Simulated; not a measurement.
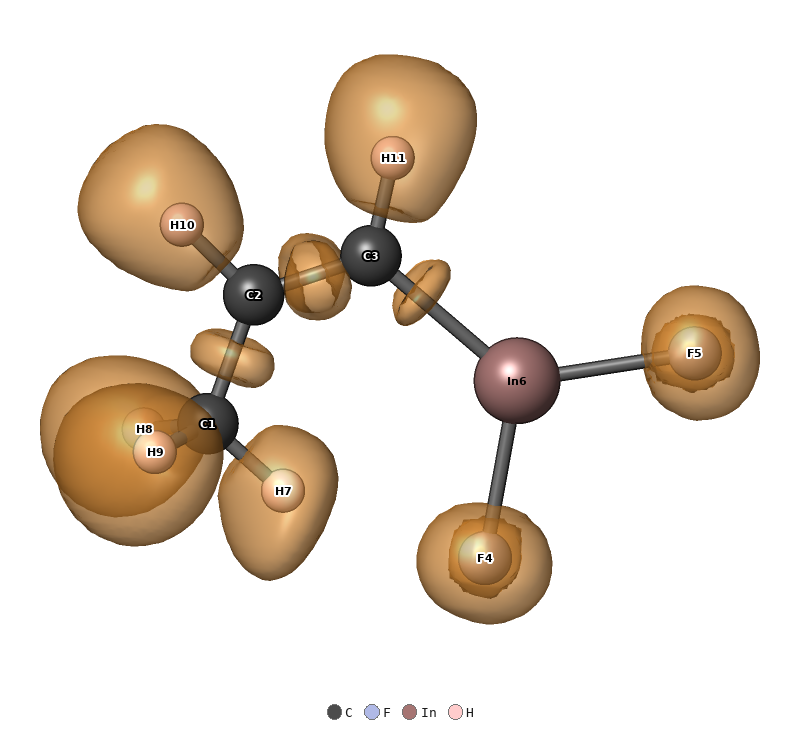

The picture shows: C₃H₅F₂In (SMILES CC=[CH][In]([F])[F]). Isosurface of the electron localisation function at 0.8 (orange), seen across its widest extent. Core shells and regions of very low density are left out.

Geometry: PBE0-D4/def2-SVP; core potentials replace the inner electrons of In.

Theory: isolated molecule in a Gaussian basis; Kohn-Sham density functional theory, functional PBE0.

The calculation's input:

```
crystal:
  periodic: [false, false, false]
  atoms:
    - {symbol: C, position_ang: [-1.558606, 0.109604, 0.201710]}
    - {symbol: C, position_ang: [-0.114845, 0.202176, -0.155540]}
    - {symbol: C, position_ang: [0.470290, 1.098374, -0.963580]}
    - {symbol: F, position_ang: [-2.604925, 2.728408, -1.632460]}
    - {symbol: F, position_ang: [-0.114758, 4.042496, -3.108569]}
    - {symbol: In, position_ang: [-0.660416, 2.606085, -1.905652]}
    - {symbol: H, position_ang: [-2.170403, 0.886697, -0.284727]}
    - {symbol: H, position_ang: [-1.689204, 0.194587, 1.293346]}
    - {symbol: H, position_ang: [-1.960446, -0.878092, -0.078920]}
    - {symbol: H, position_ang: [0.533986, -0.558472, 0.305180]}
    - {symbol: H, position_ang: [1.548165, 1.059437, -1.145512]}
basis:
  gaussian:
    orbitals: def2-SVPD
hamiltonian:
  xc: {name: PBE0}
output:
  forces: true
  orbitals: {seedname: orbitals}
```

Launched as:

```sh
dft run input.yaml --threads 2 --pin off --max-ram 5220MiB --events-out events.jsonl --progress --plain --runs-dir runs
```

Identify the bonds, lone pairs and shells in this picture.

Answer. The ELF exceeds this value in two regions between bonded C–C atoms (shared pairs), five regions around hydrogen nuclei, one lobe of the valence shell of C pointing towards In (polar bonds) and two regions wrapped around F (the valence shell of each).

Values along some short contacts:
C–C (1.34 Å): the ELF peaks at about 0.90 between the atoms: a short, multiple covalent bond. In–F (1.95 Å): the ELF peaks at about 0.80 in the valence shell of F, 0.5 Å from its nucleus, and drops to about 0.10 between the two atoms.

Cost: the run behind this (11 atoms in its input) took 7.8 s of wall time on 2 threads of Arm Neoverse V1. The host was shared, so the time is rough. The program was a development build.
